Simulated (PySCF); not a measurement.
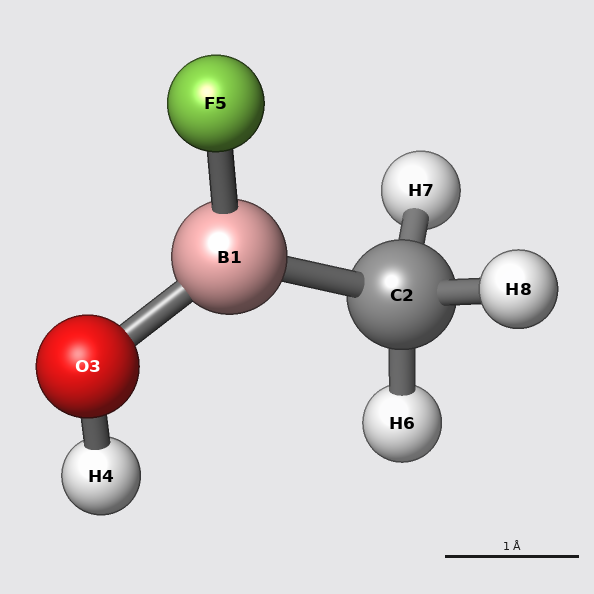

Numbered structure. Computed geometry: PBE0-D4/def2-TZVP optimisation. No frequency run is at hand to confirm it as a minimum.

Give these bond angles: C2–B1–O3, C2–B1–F5, O3–B1–F5, B1–C2–H6, B1–C2–H7, H6–C2–H7, H7–C2–H8, B1–O3–H4.

```
   angle  degrees
C2–B1–O3    126.0
C2–B1–F5    119.0
O3–B1–F5    115.0
B1–C2–H6    114.3
B1–C2–H7    109.9
H6–C2–H7    108.1
H7–C2–H8    106.1
B1–O3–H4    113.2
```

Run time: the calculation behind this (8 atoms in its input) needed 7.8 s of wall time on 4 threads of Arm Neoverse V2. The host was shared with other jobs.
